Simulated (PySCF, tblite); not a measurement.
**C7H13BFN: geometry, infrared bands and NMR shifts**

Aim: predict the infrared bands and NMR shifts of C7H13BFN (`CB(C)N=C1CC[C@@H](F)C1`).

Computed with tblite 0.8.0 and PySCF 2.14.0, with density-fitted response routines of our own, on a single molecule in the gas phase. Atoms are numbered from 0 throughout.

### 1 Starting geometry

23 atoms, charge 0, multiplicity 1; geometry from: force field or distance geometry start.

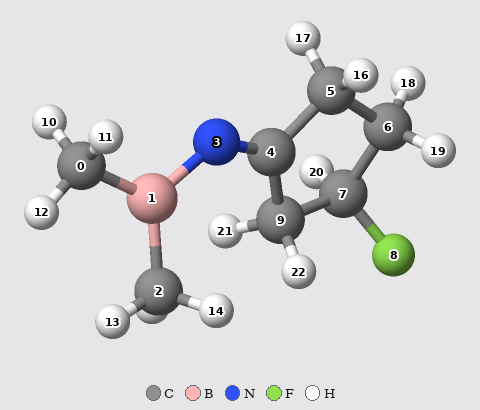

As it starts; carbon grey, boron pink, nitrogen blue, fluorine green, hydrogen white, atoms numbered.

### 2 Relaxing the molecule with GFN2-xTB

What the job is given:

```
{"job": {"kind": "relax", "xc": "GFN2-xTB", "basis": "xTB"}, "charge": 0, "multiplicity": 1}
C      3.192300     1.201200    -0.816400
B      1.939900     0.288500    -0.434000
C      2.209800    -1.268500    -0.115900
N      0.549800     0.872400    -0.626000
C     -0.578900     0.412600    -0.167900
C     -1.859400     1.106200    -0.490300
C     -2.928800     0.209000     0.103600
C     -2.225500    -0.662200     1.155900
F     -2.798900    -1.930100     1.206500
C     -0.768600    -0.750600     0.746200
H      3.216500     2.075700    -0.134200
H      3.057800     1.558700    -1.857000
H      4.133000     0.645600    -0.724000
H      3.274400    -1.518200    -0.273200
H      1.593900    -1.877900    -0.809800
H      1.938000    -1.499000     0.943900
H     -1.988400     1.215300    -1.582700
H     -1.867100     2.101300    -0.002700
H     -3.748800     0.806400     0.570000
H     -3.350200    -0.436300    -0.687900
H     -2.317800    -0.177200     2.154800
H     -0.117200    -0.656600     1.640600
H     -0.560600    -1.689300     0.210700
```

Run with:

```console
$ OMP_NUM_THREADS=1 python probes_run.py task.json out
```

The driver reads the jobs from task.json and runs them one after another.

Standard output:

```text
step      E/eV     max force
  0    -829.80386    3.775
  1    -830.00207    2.962
  2    -830.11336    0.525
  3    -830.15540    0.551
  4    -830.17757    0.267
  5    -830.18630    0.256
  6    -830.20419    0.302
  7    -830.21844    0.344
  8    -830.22940    0.191
  9    -830.23620    0.198
 10    -830.24337    0.232
 11    -830.25180    0.280
 12    -830.26094    0.220
 13    -830.26901    0.186
 14    -830.27634    0.214
 15    -830.28455    0.307
 16    -830.29505    0.311
 17    -830.30737    0.272
 18    -830.32033    0.284
 19    -830.33393    0.320
 20    -830.34880    0.417
 21    -830.36527    0.364
 22    -830.38487    0.277
 23    -830.40778    0.292
 24    -830.43030    0.313
 25    -830.45012    0.302
 26    -830.47012    0.291
 27    -830.49251    0.321
 28    -830.51785    0.361
 29    -830.54316    0.444
 30    -830.55828    0.363
 31    -830.58495    0.342
 32    -830.60583    0.342
 33    -830.63171    0.272
 34    -830.65083    0.345
 35    -830.66508    0.424
 36    -830.68449    0.281
 37    -830.70480    0.292
 38    -830.72811    0.340
 39    -830.74768    0.316
 40    -830.76453    0.230
 41    -830.77841    0.250
 42    -830.78892    0.288
 43    -830.80164    0.263
 44    -830.81995    0.267
 45    -830.83675    0.256
 46    -830.85234    0.213
 47    -830.86530    0.232
 48    -830.87494    0.219
 49    -830.88449    0.205
 50    -830.89341    0.164
 51    -830.89866    0.230
 52    -830.90264    0.135
 53    -830.90518    0.097
 54    -830.90840    0.102
 55    -830.91123    0.108
 56    -830.91486    0.134
 57    -830.91741    0.113
 58    -830.91980    0.098
 59    -830.92172    0.103
 60    -830.92321    0.087
 61    -830.92423    0.070
 62    -830.92515    0.056
 63    -830.92602    0.061
 64    -830.92673    0.050
 65    -830.92728    0.055
 66    -830.92777    0.047
 67    -830.92830    0.052
 68    -830.92883    0.050
 69    -830.92934    0.040
 70    -830.92988    0.042
 71    -830.93050    0.049
 72    -830.93116    0.051
 73    -830.93177    0.046
 74    -830.93236    0.048
 75    -830.93299    0.051
 76    -830.93371    0.048
 77    -830.93444    0.052
 78    -830.93519    0.056
 79    -830.93605    0.059
 80    -830.93707    0.064
 81    -830.93811    0.063
 82    -830.93896    0.063
 83    -830.93961    0.050
 84    -830.94021    0.045
 85    -830.94073    0.042
 86    -830.94111    0.035
 87    -830.94133    0.031
 88    -830.94145    0.020
 89    -830.94153    0.017
 90    -830.94160    0.016
 91    -830.94167    0.020
 92    -830.94174    0.016
 93    -830.94182    0.021
 94    -830.94191    0.024
 95    -830.94203    0.025
 96    -830.94220    0.033
 97    -830.94245    0.041
 98    -830.94277    0.044
 99    -830.94310    0.039
100    -830.94345    0.042
101    -830.94383    0.041
102    -830.94427    0.050
103    -830.94464    0.042
104    -830.94485    0.032
105    -830.94495    0.030
106    -830.94501    0.017
107    -830.94505    0.014
108    -830.94508    0.013
109    -830.94511    0.012
110    -830.94513    0.012
111    -830.94516    0.013
112    -830.94519    0.013
113    -830.94521    0.012
114    -830.94525    0.013
115    -830.94530    0.018
116    -830.94538    0.023
117    -830.94549    0.021
118    -830.94562    0.021
119    -830.94578    0.026
120    -830.94598    0.029
121    -830.94625    0.045
122    -830.94661    0.051
123    -830.94706    0.044
124    -830.94754    0.038
125    -830.94792    0.028
126    -830.94815    0.025
127    -830.94829    0.030
128    -830.94841    0.026
129    -830.94846    0.036
130    -830.94860    0.015
131    -830.94867    0.013
132    -830.94872    0.009
```

Along the way: (not every step is listed)

```tsv
step	energy from step 0 (eV)	largest force (eV/Å)
0	0.0000	3.7752
1	-0.1982	2.9615
2	-0.3095	0.5251
3	-0.3515	0.5510
4	-0.3737	0.2674
5	-0.3824	0.2562
6	-0.4003	0.3024
7	-0.4146	0.3438
8	-0.4255	0.1911
19	-0.5301	0.3203
30	-0.7544	0.3627
41	-0.9746	0.2504
52	-1.0988	0.1349
63	-1.1222	0.0610
74	-1.1285	0.0482
85	-1.1369	0.0425
96	-1.1383	0.0325
107	-1.1412	0.0138
118	-1.1418	0.0205
127	-1.1444	0.0295
128	-1.1445	0.0259
129	-1.1446	0.0358
130	-1.1447	0.0153
131	-1.1448	0.0125
132	-1.1449	0.0091
```

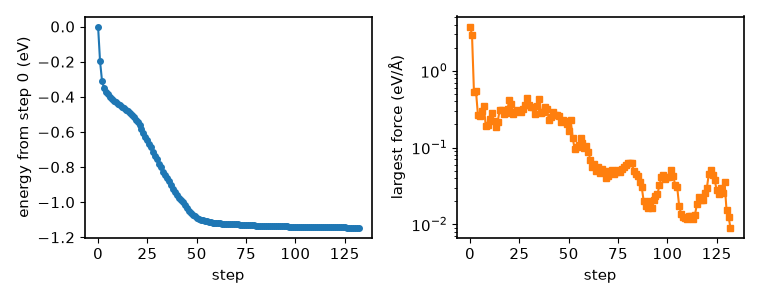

Energy and force, step by step.

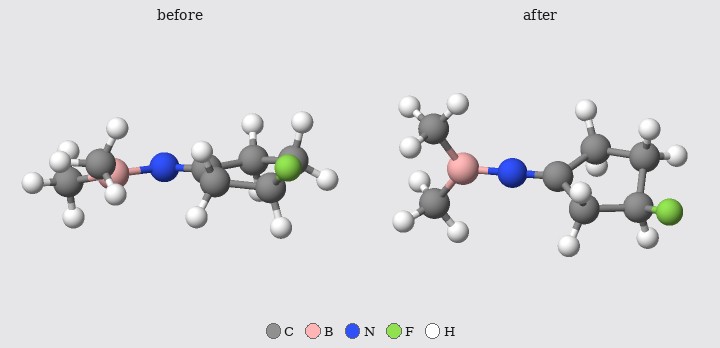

Before and after, at one scale.

Distances of close pairs at the start and the end, largest changes first:

```tsv
bond	before (Å)	after (Å)	change (Å)
B1–N3	1.520	1.347	-0.173
N3–C4	1.302	1.239	-0.063
C2–H15	1.118	1.088	-0.030
C6–H18	1.117	1.089	-0.028
C2–H14	1.110	1.087	-0.023
C0–H10	1.109	1.087	-0.022
C9–H21	1.110	1.089	-0.022
C4–C5	1.492	1.513	+0.022
```

The next job starts from the end point, and lists it.

### 3 Infrared spectrum with GFN2-xTB

What the job is given:

```
{"job": {"kind": "ir", "xc": "GFN2-xTB", "basis": "xTB"}, "charge": 0, "multiplicity": 1}
C      2.938746     1.230744    -0.205599
B      2.001632    -0.016709    -0.538297
C      2.595528    -1.290911    -1.292584
N      0.702903     0.004322    -0.180717
C     -0.494664     0.025079     0.137626
C     -1.617160     0.584604    -0.709072
C     -2.895128     0.098465    -0.031590
C     -2.510106    -0.006492     1.445847
F     -3.337447    -0.884129     2.113435
C     -1.065086    -0.499464     1.435038
H      2.450964     1.977659     0.415429
H      3.253775     1.720519    -1.124867
H      3.844320     0.911584     0.304544
H      3.150800    -0.998364    -2.180650
H      1.829764    -1.999992    -1.595284
H      3.292591    -1.818838    -0.644718
H     -1.531096     0.264503    -1.746384
H     -1.553795     1.675488    -0.690703
H     -3.744421     0.760055    -0.192606
H     -3.161151    -0.898879    -0.385652
H     -2.611586     0.955163     1.962782
H     -0.484819    -0.175322     2.297237
H     -1.059317    -1.592100     1.416863
```

Standard output:

```text
mode    cm-1     km/mol
  1      39.0      1.32
  2      43.8      0.02
  3      50.9      0.29
  4      75.7      0.68
  5      87.5      3.39
  6     100.4      1.72
  7     152.6      0.82
  8     224.6      0.05
  9     315.6      6.96
 10     339.5     11.31
 11     371.5      3.80
 12     419.6      2.43
 13     455.4      3.99
 14     467.3      2.36
 15     487.7     13.91
 16     546.7      3.83
 17     694.2      3.60
 18     779.5      8.88
 19     804.2      3.66
 20     838.0      0.34
 21     844.8      7.95
 22     902.0     30.09
 23     904.9     85.07
 24     927.9     17.81
 25     937.0     55.96
 26     976.0      3.04
 27    1039.5      6.32
 28    1056.1     77.09
 29    1092.4     26.84
 30    1102.9     76.94
 31    1115.8     18.48
 32    1144.6     71.90
 33    1165.0     12.82
 34    1191.7      5.65
 35    1235.5     22.15
 36    1264.4      8.36
 37    1271.9      9.73
 38    1285.8      8.36
 39    1324.4     37.24
 40    1375.6     15.10
 41    1377.6      9.32
 42    1391.3      4.02
 43    1441.5      9.89
 44    1452.4      6.16
 45    1484.7      4.05
 46    1498.3      0.20
 47    1500.3      0.01
 48    1505.7      0.81
 49    1507.8      2.91
 50    1937.3    192.57
 51    2918.3     34.78
 52    2962.7     10.26
 53    2974.4      8.32
 54    2999.2     30.09
 55    3013.2     10.54
 56    3016.7      9.94
 57    3018.1      4.35
 58    3020.5     21.20
 59    3021.2     97.17
 60    3030.6     23.92
 61    3035.4     86.50
 62    3039.2     30.50
 63    3041.9     38.72
```

The strongest bands and the atoms that carry them (share of the mass-weighted mode):

```tsv
cm⁻¹	km/mol	atoms
905	85.1	B1 19 %, H15 15 %, H12 12 %, H11 10 %
937	56.0	
1056	77.1	C7 52 %, F8 23 %
1103	76.9	B1 58 %
1145	71.9	C4 48 %, C5 12 %, C9 10 %, H17 10 %
1937	192.6	N3 56 %, C4 37 %
3021	97.2	H11 40 %, H15 28 %, H18 13 %
3035	86.5	H12 31 %, H13 28 %, H10 20 %
```

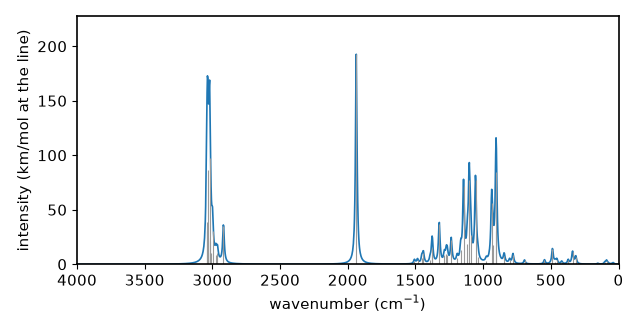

The infrared spectrum from these modes, unscaled. Lines are broadened to a width of 14 cm⁻¹ (Lorentzian).

### 4 Nuclear shieldings: PBE0/pcSseg-1

Settings changed since step 3:

```diff
@@ -1,2 +1,2 @@
-{"job": {"kind": "ir", "xc": "GFN2-xTB", "basis": "xTB"}, "charge": 0, "multiplicity": 1}
+{"job": {"kind": "nmr", "xc": "PBE0", "basis": "pcSseg-1"}, "charge": 0, "multiplicity": 1}
 C      2.938746     1.230744    -0.205599
```

Method: GIAO PBE0/pcSseg-1 NMR shielding, non-relativistic, gas phase.

Standard output:

```text
coarse grid: 18896 points
cycle   1  E = -453.2948386243  dE =  1.289e+00  |g| = 7.376e-01  |ddm| = 4.176e+00
cycle   2  E = -453.1647030288  dE =  1.301e-01  |g| = 1.100e+00  |ddm| = 1.539e+00
cycle   3  E = -453.4123437475  dE = -2.476e-01  |g| = 1.861e-01  |ddm| = 1.022e+00
cycle   4  E = -453.4199375849  dE = -7.594e-03  |g| = 4.878e-02  |ddm| = 1.737e-01
cycle   5  E = -453.4203849048  dE = -4.473e-04  |g| = 1.694e-02  |ddm| = 4.606e-02
cycle   6  E = -453.4204419197  dE = -5.701e-05  |g| = 4.096e-03  |ddm| = 1.676e-02
cycle   7  E = -453.4204451775  dE = -3.258e-06  |g| = 6.467e-04  |ddm| = 3.658e-03
final grid: 182096 points
cycle   8  E = -453.4830514106  dE = -5.959e-05  |g| = 1.005e-02  |ddm| = 3.668e-02
cycle   9  E = -453.4830411976  dE =  1.021e-05  |g| = 1.253e-02  |ddm| = 1.861e-02
cycle  10  E = -453.4830759887  dE = -3.479e-05  |g| = 1.510e-03  |ddm| = 1.045e-02
cycle  11  E = -453.4830763606  dE = -3.719e-07  |g| = 3.047e-04  |ddm| = 1.393e-03
cycle  12  E = -453.4830763724  dE = -1.175e-08  |g| = 1.964e-04  |ddm| = 3.301e-04
cycle  13  E = -453.4830763802  dE = -7.772e-09  |g| = 2.675e-05  |ddm| = 1.510e-04
cycle  14  E = -453.4830763803  dE = -1.399e-10  |g| = 8.440e-06  |ddm| = 2.999e-05
converged SCF energy = -453.4830763803

GIAO shielding tensors (ppm)
atom      isotropic    diamagn.    paramagn.     s11        s22        s33       span
  0 C      182.698     252.630     -69.932    176.353    179.905    191.836     15.482
  1 B       72.753     197.421    -124.669     41.431     56.534    120.293     78.861
  2 C      182.762     252.744     -69.982    176.619    179.745    191.921     15.302
  3 N     -113.895     323.508    -437.404   -259.077   -153.967     71.359    330.435
  4 C       28.888     258.716    -229.828    -35.947     15.228    107.383    143.331
  5 C      150.009     248.472     -98.463    122.998    150.217    176.812     53.814
  6 C      151.994     250.547     -98.553    127.732    155.103    173.147     45.415
  7 C       91.115     251.004    -159.889     47.129     79.577    146.639     99.509
  8 F      379.569     466.537     -86.969    364.469    383.391    390.846     26.377
  9 C      141.500     246.824    -105.324    118.401    141.281    164.819     46.419
 10 H       31.575      33.482      -1.906     27.102     30.267     37.358     10.257
 11 H       31.328      30.468       0.860     27.869     28.796     37.317      9.448
 12 H       31.355      30.124       1.232     27.506     29.319     37.241      9.735
 13 H       31.358      30.141       1.217     27.449     29.370     37.255      9.806
 14 H       31.543      33.522      -1.979     27.039     30.236     37.355     10.316
 15 H       31.294      30.509       0.785     27.920     28.693     37.271      9.351
 16 H       29.266      31.163      -1.896     25.210     28.417     34.172      8.962
 17 H       29.383      31.181      -1.798     25.043     28.692     34.413      9.370
 18 H       29.370      28.202       1.168     25.437     27.260     35.413      9.975
 19 H       29.670      30.101      -0.431     26.219     28.316     34.476      8.257
 20 H       26.351      30.357      -4.005     23.746     26.708     28.600      4.855
 21 H       28.964      30.563      -1.599     25.324     28.487     33.081      7.756
 22 H       29.050      30.239      -1.189     25.631     28.740     32.780      7.149
```

Run time: 3.5 min. Hardware: 1 thread of Intel Xeon at 2.50GHz, shared host; peak memory 1.1 GiB.

Shifts follow as δ = σ(reference) − σ, with reference shieldings (ppm) from runs at the same level and on the same kind of geometry: ¹H TMS 31.72, ¹³C TMS 186.9, ¹⁹F CFCl3 170.9, ¹⁵N NH3 267.7, ¹¹B BF3·OEt2 100.1. The references are single molecules in the gas phase, so shifts against H2O, NH3, PH3, H3PO4 or CFCl3 are not on the usual liquid scales and can be off by tens of ppm. Atoms listed in one row are averaged.

```tsv
atoms	environment	σ (ppm)	δ (ppm)	δ scaled to CDCl3
C4	C=N carbon	28.9	158.0	152.3
C7	sp3 CH bonded to F	91.1	95.8	91.6
C9	sp3 CH2 in a ring	141.5	45.4	42.4
C5	sp3 CH2 in a ring	150.0	36.9	34.1
C6	sp3 CH2 in a ring	152.0	34.9	32.2
C0, C2	methyl carbon bonded to B	182.7	4.2	2.2
H20	hydrogen on an sp3 CH bonded to F	26.35	5.37	5.16
H21	hydrogen on an sp3 CH2 in a ring	28.96	2.75	2.70
H22	hydrogen on an sp3 CH2 in a ring	29.05	2.67	2.62
H16	hydrogen on an sp3 CH2 in a ring	29.27	2.45	2.42
H18	hydrogen on an sp3 CH2 in a ring	29.37	2.35	2.32
H17	hydrogen on an sp3 CH2 in a ring	29.38	2.33	2.31
H19	hydrogen on an sp3 CH2 in a ring	29.67	2.05	2.03
H10, H11, H12, H13, H14, H15	hydrogen on a methyl carbon bonded to B	31.41	0.31	0.40
B1	boron bonded to 2 C, N	72.8	27.3	–
N3	imine nitrogen	-113.9	381.6	–
F8	fluorine on an sp3 carbon	379.6	-208.6	–
```

The scaled column applies a straight-line fit of computed shieldings to shifts measured in CDCl3, and one for carbons that bear F (root-mean-square error 0.16 ppm for H, 1.9 ppm for C).

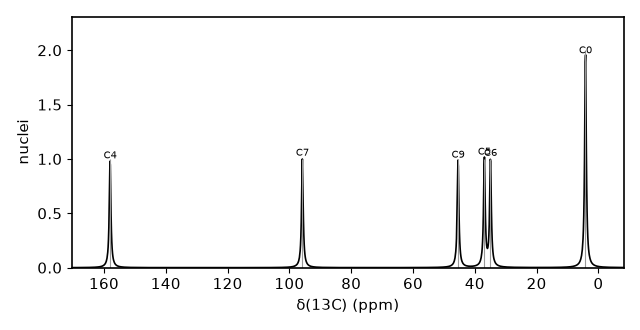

¹³C lines at the computed shifts, without couplings. Lines are broadened to a width of 0.62 ppm (Lorentzian).

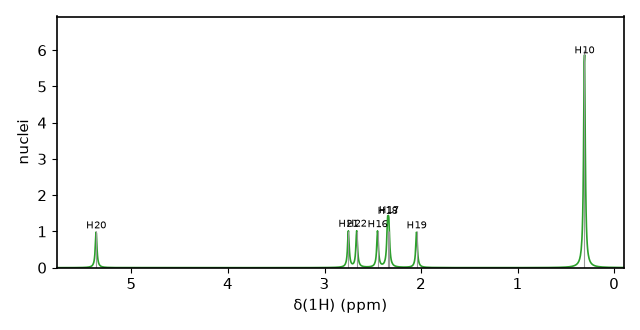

¹H lines at the computed shifts, without couplings. Lines are broadened to a width of 0.02 ppm (Lorentzian).

The run also stored atomic charges by several schemes (e):

```tsv
atoms	Mulliken	IAO	Hirshfeld	ESP fit
C0, C2	-0.50	-0.57	-0.20	-0.74
B1	0.34	0.24	0.16	0.82
N3	-0.43	-0.21	-0.15	-0.80
C4	0.07	0.19	0.11	0.65
C5	-0.16	-0.30	-0.07	-0.23
C6	-0.21	-0.28	-0.08	-0.21
C7	0.16	0.18	0.07	0.31
F8	-0.33	-0.33	-0.12	-0.28
C9	-0.12	-0.32	-0.08	-0.39
```

IAO charges:

C0 -0.57; B1 0.24; C2 -0.57; N3 -0.21; C4 0.19; C5 -0.30; C6 -0.28; C7 0.18; F8 -0.33; C9 -0.32; H10 0.14; H11 0.15; H12 0.15; H13 0.15; H14 0.14; H15 0.15; H16 0.16; H17 0.16; H18 0.15; H19 0.15; H20 0.13; H21 0.16; H22 0.17

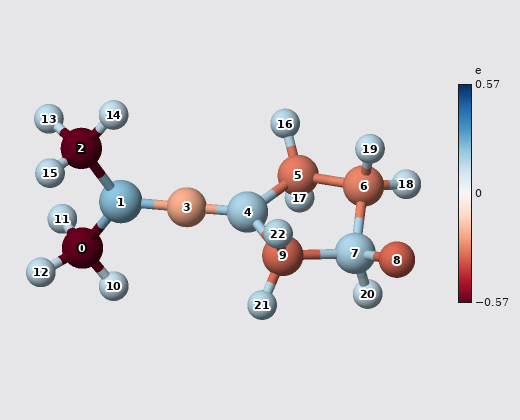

IAO charges, as colours on the atoms.

Mayer bond orders: C0–B1 0.99, B1–C2 0.99, B1–N3 1.40, N3–C4 1.75, C4–C5 0.99, C5–C6 1.01, C6–C7 1.01, C7–F8 0.88, C7–C9 0.99, C9–C4 1.00.

Ring of atoms C4, C5, C6, C7, C9: NICS(0) -2.3, NICS(1) -3.0, NICS(1)zz -1.7 ppm (means of both faces).

The fields below are evaluated on a grid from the run's orbitals.

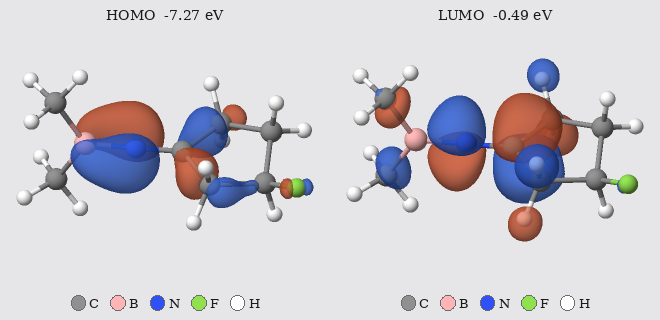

PBE0/pcSseg-1 orbitals near the gap, drawn at the value that encloses 70 % of each; the two colours are the two signs.

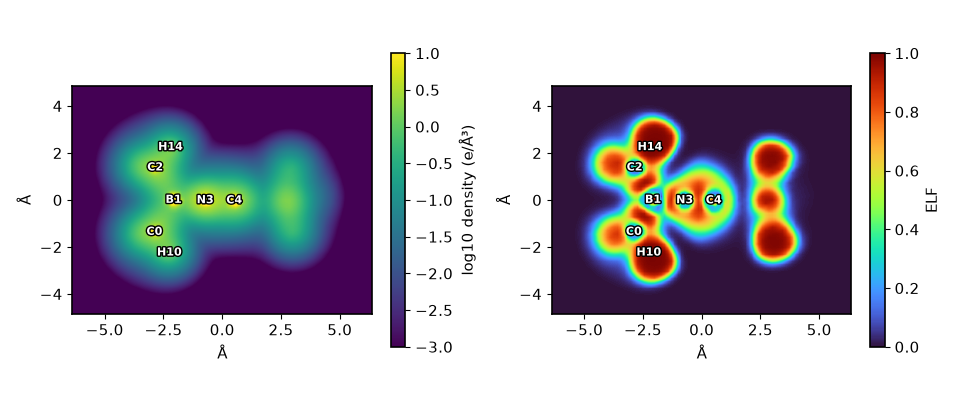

Density (left) and ELF (right) in a plane through or near 7 of the atoms.

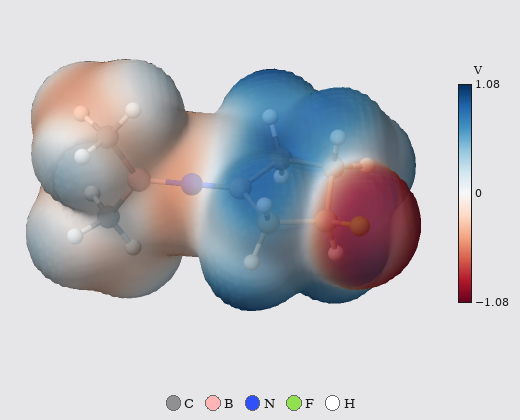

Electrostatic potential on the surface of density 0.002 e/bohr³; red is low, blue high. It runs from -0.94 V near F8 to 1.08 V near H20.

### 5 Outcome

| quantity | value |
| --- | --- |
| strongest single infrared mode (GFN2-xTB) | 1937 cm⁻¹, 193 km/mol |
| zero-point energy (GFN2-xTB) | 119.6 kcal/mol |
| ¹³C shifts against TMS (PBE0/pcSseg-1, means over atoms taken as alike) | 158.0, 95.8, 45.4, 36.9, 34.9, 4.2 ppm |
| ¹H shifts against TMS (PBE0/pcSseg-1, means over atoms taken as alike) | 5.37, 2.75, 2.67, 2.45, 2.35, 2.33, 2.05, 0.31 ppm |
| ¹¹B shifts against BF3·OEt2 (PBE0/pcSseg-1) | 27.3 ppm |
| ¹⁵N shifts against NH3 (PBE0/pcSseg-1) | 381.6 ppm |
| ¹⁹F shifts against CFCl3 (PBE0/pcSseg-1) | -208.6 ppm |
| surface potential, least and greatest | -0.94 V and 1.08 V |

**Reading.** The optimisation took 132 steps and gained 1.145 eV; among the close pairs (by a distance rule), B1–N3 changed most, from 1.520 to 1.347 Å. No mode is imaginary among the 63: a minimum at this level. The strongest single mode, at 1937 cm⁻¹, moves mainly N3 and C4. Unscaled tight-binding wavenumbers are off by several per cent, some by more. Its intensities can rank the bands wrongly. H20 (hydrogen on an sp3 CH bonded to F) lies farthest downfield among hydrogen, at 5.37 ppm; its carbon carries F, hence the downfield position. At PBE0/pcSseg-1: The widest tensor belongs to N3: span 330 ppm, with a paramagnetic part of -437 ppm. At PBE0/pcSseg-1, counted by nearest atom on the grid, the HOMO lies on N3 51 %; B1 13 %, the LUMO on C4 35 %; N3 26 %.
